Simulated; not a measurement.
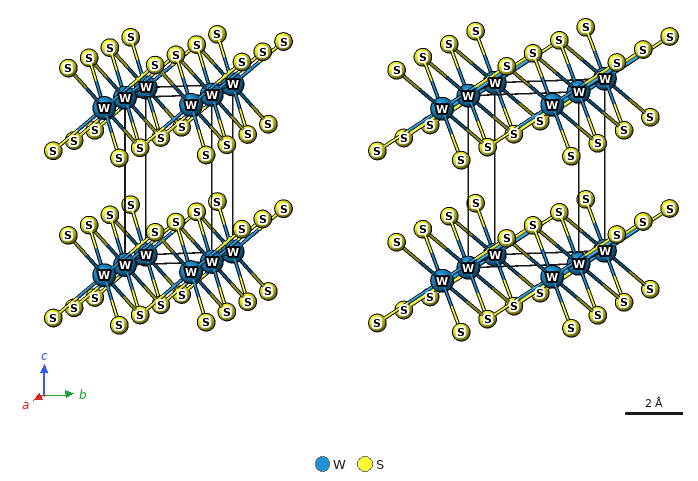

Two geometries of a crystal of WS2 (a generated structure, set up in P-3m1) (coarse preliminary run), drawn at one scale. One is the start of a relaxation, the other its converged end. The picture is a ball-and-stick view of the cell of the calculation, repeated 2 × 1 × 1 with one cell outlined, seen slightly off an axis.

The calculation used DFT PBE+D3(BJ), scalar-relativistic, plane waves, PAW. (plane-wave cutoff 420 eV; k-point mesh 6 × 6 × 4; occupations gaussian; smearing width 0.1 eV; collinear spin; cell and atoms relaxed; force threshold 0.04 eV/Å; at most 70 steps)

Question: Which geometry has the lower energy?

Answer: The left one is the relaxed one. The energy falls by 1331 meV per atom in 7 accepted moves (8 points after the start). The largest force component goes from 2.9 to 0.012 eV/Å. Pressure: −21.58 GPa at the start and 0.09 GPa at the end. The SCF was repeated once at an unchanged geometry on a basis and grid sized afresh for the cell, which shifted the energy by 0.6 meV per atom at most. The largest moves relative to the cell, 0.050 Å, are those of S atoms. W stays in place. Cell: a = b 4.048 → 3.190 Å (−21.2 %), c 6.092 → 5.924 Å (−2.8 %). Volume −39.6 %. Near-neighbour distances that change, for instance: W–W 4.048 → 3.190 Å, S–W 2.810 → 2.419 Å. Bond angles that change, for instance: S–W–S 92.1° → 82.5°, S–W–S 87.9° → 97.5°, W–S–W 92.1° → 82.5°. The space group stays P-3m1 (No. 164). The run may lie on a higher electronic state than the lowest, so the end point isn't shown to be the ground-state structure. The run took 84 s on 1 thread of Arm Neoverse V2, with other jobs on the host, peak memory 0.53 GiB.
